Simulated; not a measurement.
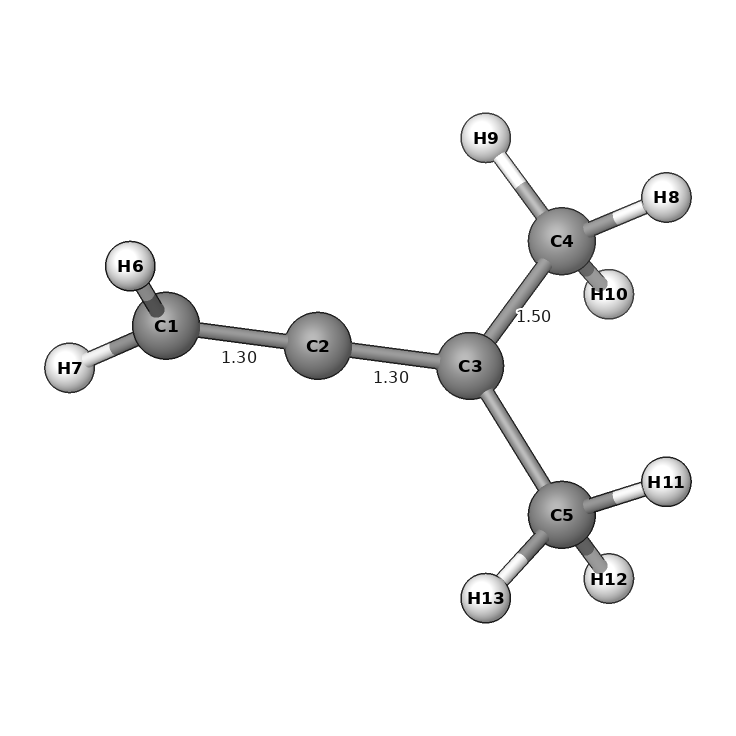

Bond lengths are marked in Å; every bond is drawn as one stick. The geometry was computed by an optimisation with PBE0-D4/def2-TZVP.

Question: Which of the marked bonds are single, double, triple or aromatic?

Answer: C1–C2 double; C2–C3 double; C3–C4 single.

Question: Write the SMILES.

Answer: C=C=C(C)C

Run time: a run of the PBE0-D4/def2-TZVP relaxation behind this (13 atoms in its input) took 21 s (wall time) on 4 threads of Arm Neoverse V1. The host was shared, so the time is rough. The program was a development build.
